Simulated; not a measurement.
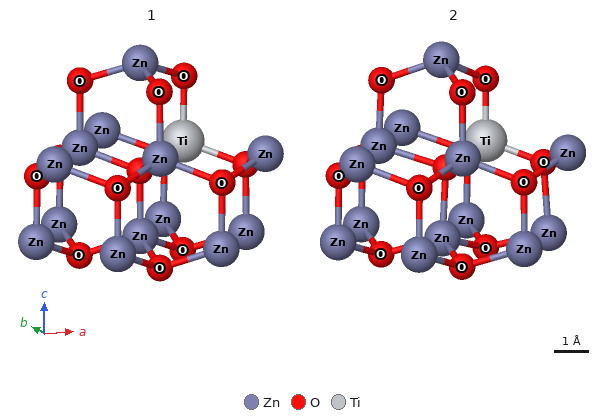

Two geometries of a defect cell of composition Zn$_{95}$O$_{96}$Ti, drawn at one scale. One is the start of a relaxation, the other its converged end. The picture is a ball-and-stick view of the atoms within 4.2 Å of the atom that moves most (axes of the cell of the calculation (origin shifted)), seen slightly off an axis.

The calculation used an electronic-structure code, DFT, PBEsol, PAW, plane waves. (plane-wave cutoff 420 eV; k-point mesh 1 × 1 × 1; mesh shifted by (0.25, 0.25, 0.25); no spin polarisation; atoms relaxed in a fixed cell; force threshold 0.03 eV/Å; at most 80 steps)

**Which one is relaxed?**

Structure 2 is the relaxed one. The energy falls by 2.663 eV per cell of the calculation in 5 geometry steps. The largest force component goes from 2.2 to 0.03 eV/Å. An O atom moves most: 0.17 Å along [3 1 2]. Largest moves by element: O 0.17 Å, Zn 0.11 Å, Ti 0.03 Å. The cell stays as it was. Near-neighbour distances that change, for instance: O–Zn 1.920 → 2.093 Å, O–Ti 1.990 → 1.837 Å, O–Zn 1.945 → 2.096 Å, O–Zn 1.968 → 2.098 Å. Among the angles between lasting bonds that change: O–Zn–O 110.4° → 101.1°, O–Zn–O 111.5° → 105.8°, Zn–O–Zn 109.9° → 104.3°. Cost: 33 s on 1 × NVIDIA GB300 Max-Q with 8 threads of Arm Neoverse-V2, peak memory 2.9 GiB.
